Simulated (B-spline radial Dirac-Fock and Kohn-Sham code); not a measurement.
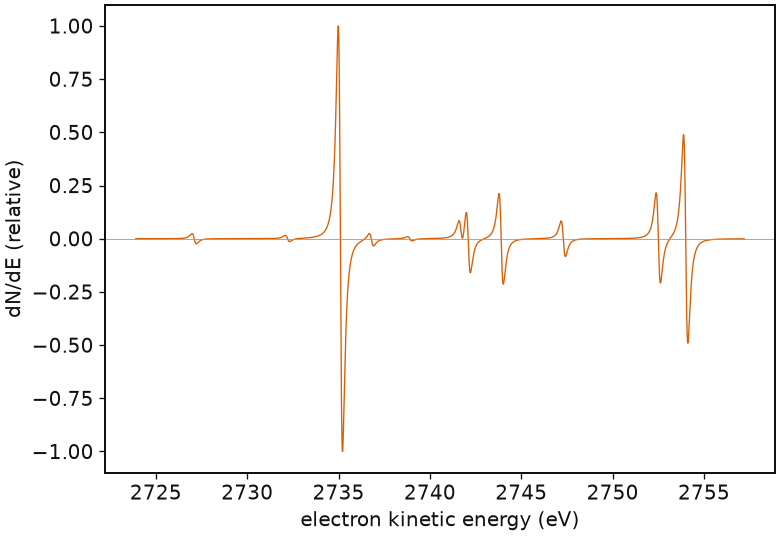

The Auger multiplet of an M5 hole with both final holes in N67, broadened by 0.40 eV full width and differentiated. Kinetic energies count from the vacuum level; very weak lines are left out. Lines are named by their largest jj component, which in light atoms can differ from the customary names. Species: atomic U, configuration [Rn] 5f3 6d1 7s2. Level of theory: Dirac–Fock ΔSCF energies in intermediate coupling of the two holes, Coulomb rates, valence shells as spectators; calculated with a B-spline radial code.

How wide is the M5 level from this decay?

Answer. 1.10 eV from this multiplet.

Which line is strongest?

Answer. M5-N6N7 J=6 at 2.735 keV, 43 % of the multiplet.
